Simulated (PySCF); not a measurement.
KF

```xyz
2

K     0.0000    0.0000   -0.7152
F     0.0000    0.0000    1.4668
```

The calculation used PySCF, PBE0/aug-pcseg-1, non-relativistic, at a bond length of 2.182 Å.

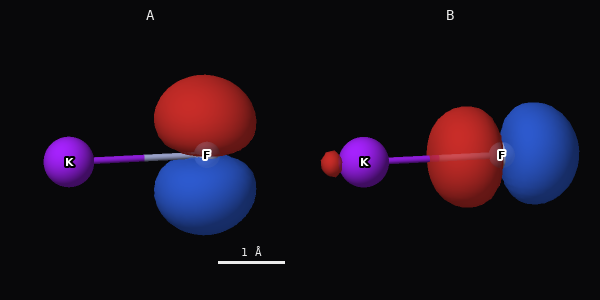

Figure 1. Two frontier orbitals, each drawn at the value that holds 80 % of its norm (blue and red are the two phases), in no order; of a degenerate pair one member is drawn.

Name the orbitals and rank them from lowest to highest energy.

Orbital B: σ, occupied, −6.63 eV; mainly on F (95 %).
Orbital A: π, occupied, −6.58 eV; mainly on F (100 %).

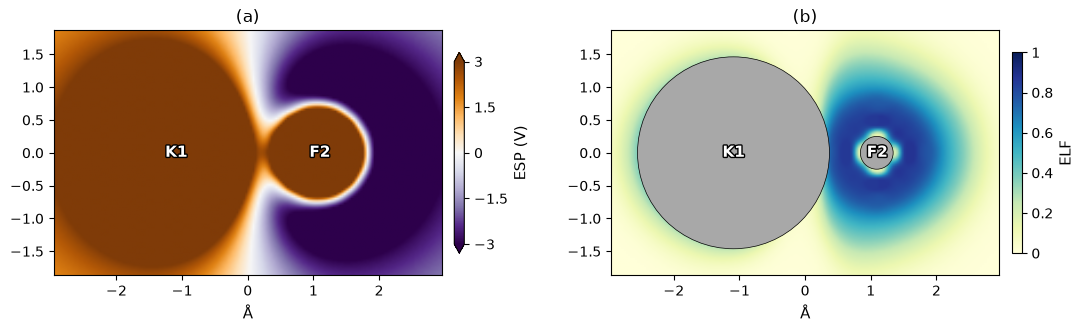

Figure 2. (a) molecular electrostatic potential; (b) electron localisation function on a plane that holds the molecular axis. Grey discs cover the atomic cores in the ELF map.

What does the map show?

- Atoms in the plane: K and F.
- K–F (2.18 Å): the ELF is about 0.10 at the midpoint: an ionic contact with no shared pair.
- In this plane, outside the dense part of the molecule, the potential is most negative (−4.7 V) near F2.

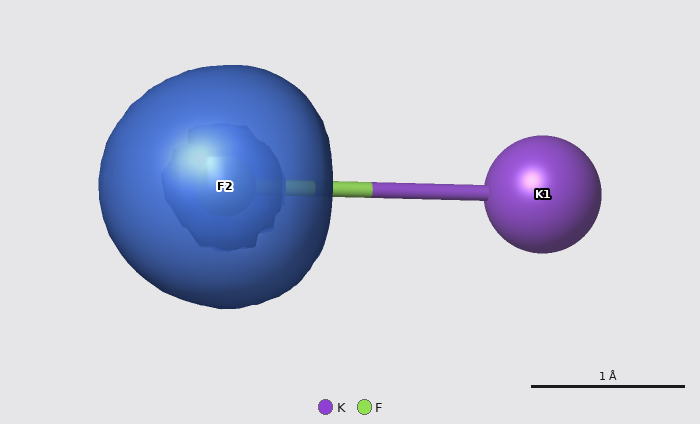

Figure 3. Isosurface of the electron localisation function at 0.75 (blue), seen from one side. Core shells and regions of very low density are left out.

Where are the electrons localised?

At this value the surface marks out one region wrapped around F (its valence shell).

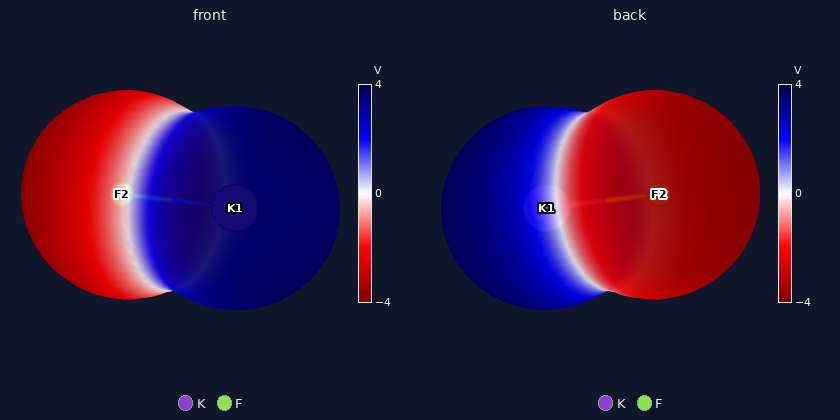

Figure 4. The molecular electrostatic potential painted on the density surface at 0.002 e/bohr³, seen from the front and from behind; red is negative and blue positive.

Where is the surface potential most negative and most positive?

The most negative region (about −3.7 V) lies over F2, the most positive (about +3.7 V) over K1.
